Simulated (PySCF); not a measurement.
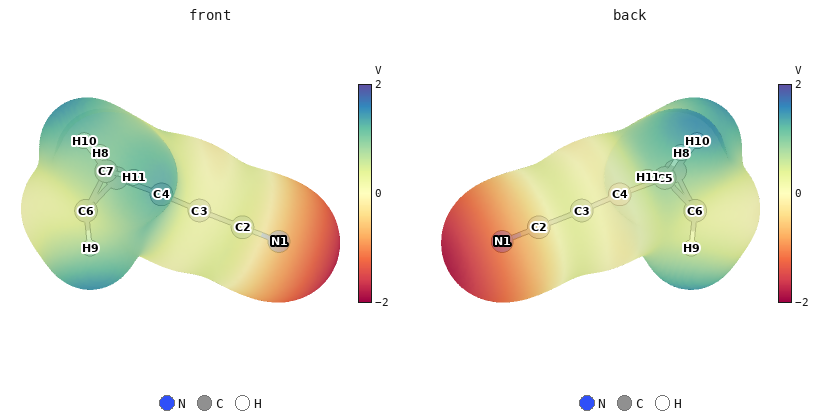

*C₆H₄N (doublet). The electrostatic potential painted on the density surface at 0.002 e/bohr³, seen from the front and from behind; red is negative and blue positive.*

Geometry: GFN2-xTB.

These are results of UKS B3LYP, pcH-1 on C H N, non-relativistic, mean-field spin-orbit, GIAO (PySCF 2.14.0, density-fitted response routines), not measurements.

```xyz
11

N     4.2706    0.5803    0.4777
C     3.1615    0.2858    0.3952
C     1.8506   -0.0560    0.2956
C     0.6890   -0.3826    0.1793
C    -0.6873   -0.7016    0.0835
C    -1.6643    0.2500    0.6484
C    -1.6172    0.1458   -0.7999
H    -0.9013   -1.7652    0.1197
H    -1.4966    1.0954    1.2824
H    -2.3801   -0.4172   -1.3207
H    -1.2195    0.9680   -1.3872
```

> Where is the surface potential most negative and most positive?

The most negative region (about −1.8 V) lies over N1, the most positive (about +1.5 V) over H8 and H9. N1 is a likely acceptor of a hydrogen bond.

Time and hardware: the PySCF run behind this (11 atoms in its input) needed 33 s on one thread of Arm Neoverse V1, with a peak memory of 0.81 GiB. The host was shared with other jobs, which can slow a run.
